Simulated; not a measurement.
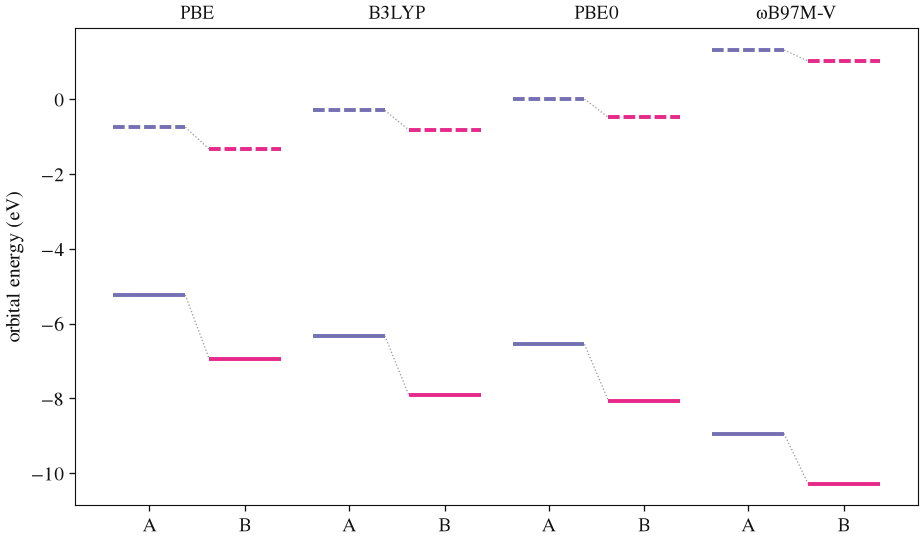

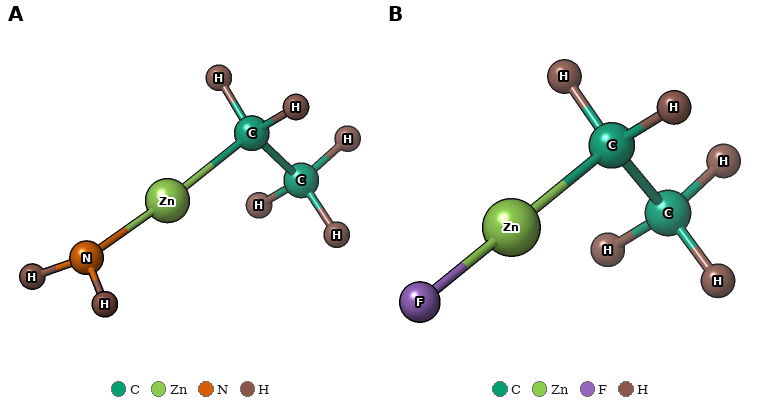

One change: A, C₂H₇NZn (SMILES C[CH2][Zn][NH2]), becomes B, C₂H₅FZn (SMILES C[CH2][Zn][F]). NH₂ on Zn is replaced by F. HOMO (solid) and LUMO (dashed) computed in def2-TZVPP at PBE0-D4/def2-TZVP geometries, both minima by their frequencies, gas phase. Empty levels above zero depend strongly on the basis.

### What does the change do to HOMO and LUMO?

PBE: the HOMO falls by 1.72 eV, the LUMO falls by 0.59 eV, and the separation goes from 4.48 to 5.61 eV. B3LYP: the HOMO falls by 1.59 eV, the LUMO falls by 0.53 eV, and the separation goes from 6.03 to 7.09 eV. PBE0: the HOMO falls by 1.51 eV, the LUMO falls by 0.49 eV, and the separation goes from 6.56 to 7.57 eV. ωB97M-V: the HOMO falls by 1.34 eV, the LUMO falls by 0.30 eV, and the separation goes from 10.26 to 11.30 eV.

### Do the functionals agree on the effect?

They agree on the direction for both levels; the HOMO shift lies between −1.72 and −1.34 eV and the LUMO shift between −0.59 and −0.30 eV, while the separations themselves differ by up to 5.8 eV between functionals.

Known limits of this run: one conformer of each flexible molecule.
